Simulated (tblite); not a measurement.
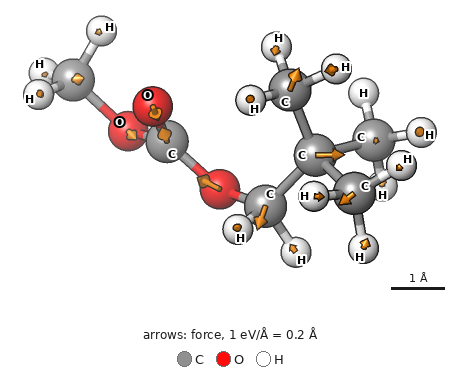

Starting geometry of C$_{7}$H$_{14}$O$_{3}$ with the computed forces as orange arrows. Style: ball-and-stick. Shown at a tilt.

Level of theory: GFN2-xTB geometry optimisation, gas phase (tblite 0.8.0). 

> What follows when this structure is relaxed?

It isn't relaxed: the largest force vector, on an O atom, is 3.64 eV/Å. The final displacements have little in common with the starting forces (cosine between the two patterns 0.26). Over 116 geometry steps the energy falls by 1.477 eV. An O atom moves most after the best rigid fit: 0.84 Å. Largest moves by element: O 0.84 Å, H 0.63 Å, C 0.15 Å. Near-neighbour distances that change, for instance: C–H 1.159 → 1.087 Å, C–C 1.468 → 1.539 Å, C–O 1.396 → 1.337 Å, C–C 1.479 → 1.530 Å. Bond angles that change, for instance: C–O–C 127.8° → 117.3°, O–C–O 118.3° → 107.9°, C–C–C 119.9° → 109.8°. Groups turn about C–O by about 40°, C–C by about 30°, C–O by about 30°.

The GFN2-xTB geometry optimisation behind this (24 atoms in its input) took 0.97 s of wall time on one thread of Arm Neoverse V1, with a peak memory of 0.18 GiB. The host was shared with other jobs.
